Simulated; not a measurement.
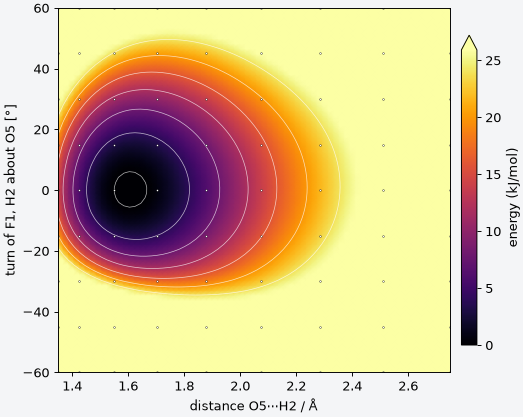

The pair FH···C₂H₆O. The turn is about an axis along (−0.98, −0.17, −0.14) in the frame of the relaxed pair, normal to the line between the partners. The first coordinate is: distance O5···H2; the second: turn of F1, H2 about O5. The grid has 9 × 9 points. Energies: kJ/mol, counted from the lowest grid point. The calculation used RKS PBE-D4/def2-SVPD.

The picture shows a smooth colour map with a few white contour lines, dots at the grid points, one colour for all values above the top of the scale. Between grid points the surface is interpolated.

**Estimate the position of the minimum and the force constants in these coordinates.**

The interpolated minimum is at distance O5···H2 ≈ 1.605 Å, turn of F1, H2 about O5 ≈ 0°. The curvatures there are about 3 eV/Å² and 0.93 eV/rad², with a cross term of about 0 eV/(Å·rad). Round the minimum the two coordinates are nearly uncoupled. (1 eV is 96.5 kJ/mol.)

The run behind this (11 atoms in its input) took 17 min on one thread of Intel Xeon at 2.5 GHz (Skylake/Cascade Lake). The host was shared with other jobs. The program was a development build.
